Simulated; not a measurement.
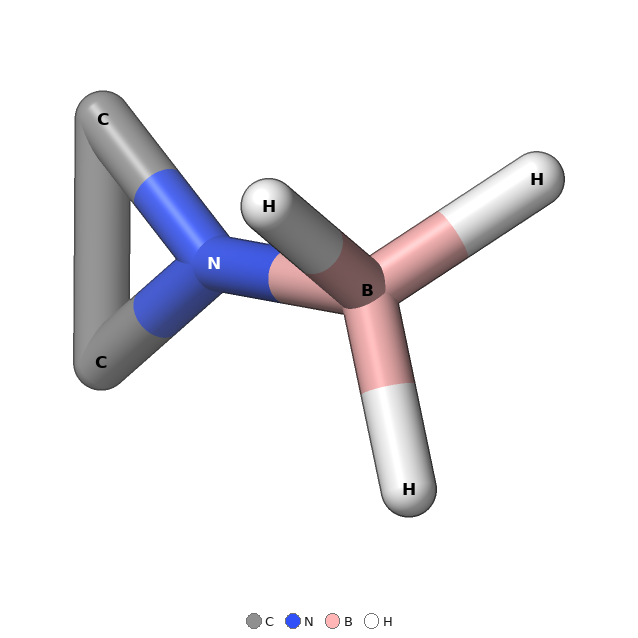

Charge −1, singlet. The geometry was computed by an optimisation with PBE-D4/def2-SVPD. No frequency run is at hand to confirm it as a minimum. Method: RKS PBE-D4/def2-SVPD.

> Estimate the dispersion correction.

−13.1 kJ/mol.

The run behind this (7 atoms in its input) took 7.5 s of wall time on 2 threads of Arm Neoverse V2. The host was shared with other jobs. The program was a development build.
